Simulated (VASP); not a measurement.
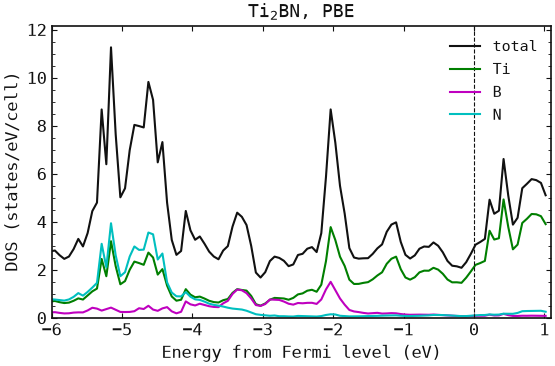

Density of states. Energies are counted from the Fermi level. The partial curves are projected inside the PAW spheres; the rest of the total lies in parts that aren't drawn and between the spheres.

Structure: Ti₂BN, space group Cmcm, 8 atoms in the primitive cell; a = 8.75 Å, b = 8.75 Å, c = 3.02 Å, α = 90.00°, β = 90.00°, γ = 159.33°.

Level of theory: PBE, VASP PAW PBE potentials, release 64 (Ti_sv, B, N), no spin polarisation, no spin-orbit coupling, 10×10×10 k mesh in the self-consistent step, 520 eV cutoff, Gaussian smearing of 0.1 eV; code VASP.

**What is the density of states at the Fermi level?**

It is a metal. The density of states is about 2.8 per eV and cell at the Fermi level (mean within 0.1 eV) and changes fast nearby: within 0.3 eV it runs from 2.1 to 4.9 per eV and cell.

**Which states dominate at the Fermi level?**

By projected weight, the states within 0.3 eV of the Fermi level are Ti almost alone (inside the spheres).

**Where is the tallest peak in the window, and which states make it?**

The tallest peak in the window is at −5.2 eV; by projected weight it is N (51 %) and Ti (42 %).

The density of states was taken on a 15×15×15 mesh with the tetrahedron method. The cell was built by a generator and needn't be a form met in nature.

Timing: the VASP run behind this (8 atoms in its input) took 74 min of wall time on 4 MPI ranks of Intel Xeon Platinum 8488C (Sapphire Rapids). Command: `mpirun -np 4 vasp_std > vasp.out`. The host was shared with other jobs, which can slow a run.
